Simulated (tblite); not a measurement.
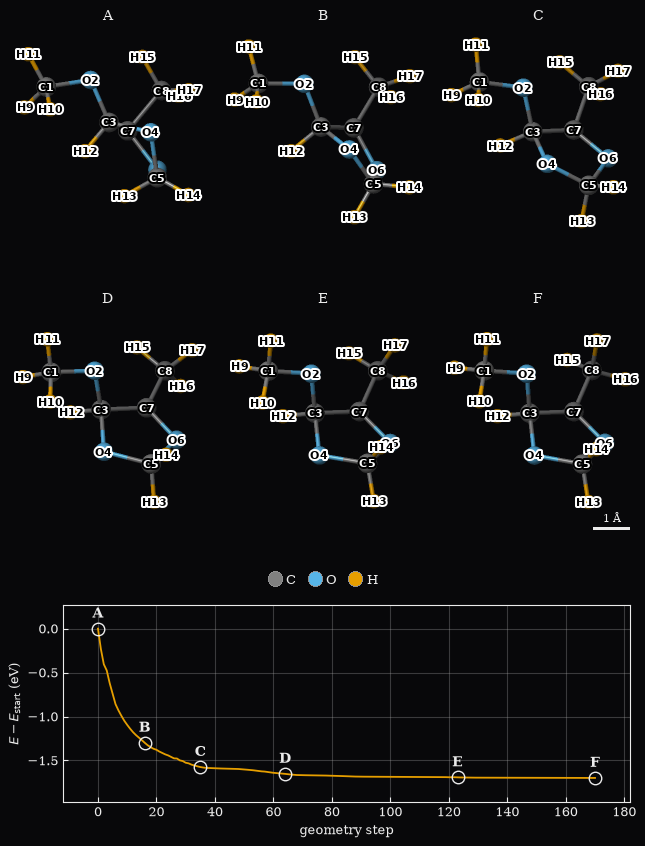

Frames of a relaxation of C$_{5}$H$_{9}$O$_{3}$ (multiplicity 2), marked on the history of the run. Style: ball-and-stick. Shown at a tilt.

The calculation used GFN2-xTB geometry optimisation, gas phase (tblite). 

Describe the path.

Answer. Over 170 geometry steps the energy falls by 1.699 eV. The atom that moves furthest after the best rigid fit is O4 (1.80 Å). Largest moves by element: O 1.80 Å, H 1.51 Å, C 0.54 Å. Some distances before and after: O2–C3 1.337 → 1.406 Å, C7–C8 1.536 → 1.479 Å, O6–C7 1.414 → 1.379 Å, C5–H14 1.078 → 1.106 Å. Bond angles that change, for instance: C3–C7–C8 107.3° → 125.8°, O6–C7–C8 104.3° → 119.5°, C3–O4–C5 96.8° → 106.6°. Among other motions, torsion angles change about O2–C3 by about 50°. From step 0 to 16: O and H atoms move most (0.75 Å), energy −1.299 eV. From step 16 to 35: O6 moves most (0.73 Å), energy −0.276 eV. From step 35 to 64: H14 moves most (0.69 Å), energy −0.078 eV. From step 64 to 123: H17 moves most (0.42 Å), energy −0.040 eV. From step 123 to 170: H17 moves most (0.38 Å), energy −0.006 eV.

Run time: the GFN2-xTB geometry optimisation behind this (17 atoms in its input) took 1.1 s of wall time on one thread of Arm Neoverse V1, with a peak memory of 0.18 GiB. The host was shared, so the time is rough.
